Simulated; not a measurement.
# MoTeS and WTeS: how the bands change down the column

MoTeS and WTeS in single layers of one structure, both calculated with the PBE functional. They differ in one element alone, Mo and W, which stand in one column of the periodic table. Each panel has its zero at its own valence-band top.

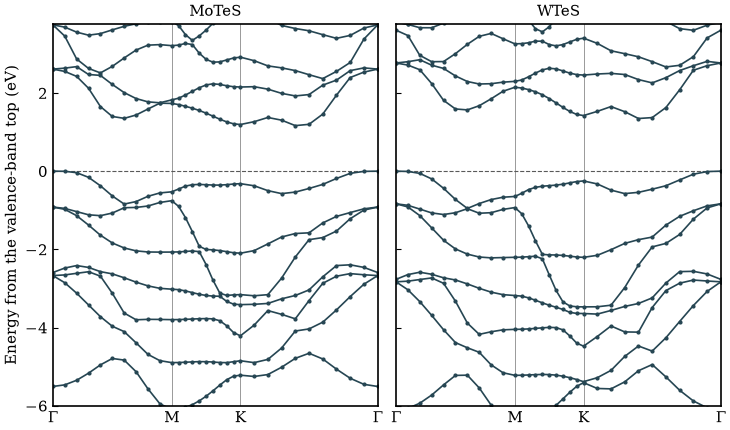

| compound | a (Å) | gap on the path (eV) | kind | valence top | conduction bottom |
| --- | --- | --- | --- | --- | --- |
| MoTeS | 3.33 | 1.16 | indirect | Γ | between K and Γ (about 40 % of the way from K) |
| WTeS | 3.33 | 1.35 | indirect | Γ | between K and Γ (about 40 % of the way from K) |

From MoTeS to WTeS the gap rises, from 1.16 to 1.35 eV. Both gaps are indirect on this path. Spin–orbit coupling is left out, which matters most for the heaviest of them.

Measured cost of the runs behind these results (SCF and bands, PBE, 3 atoms, k-mesh 6×6×1, cutoff 420 eV), on shared hosts:

| formula | hardware | wall time |
| --- | --- | --- |
| TeMoS | 4 threads of Arm Neoverse V1 | 4.6 s |
| TeWS | 4 threads of Arm Neoverse V2 | 4 s |
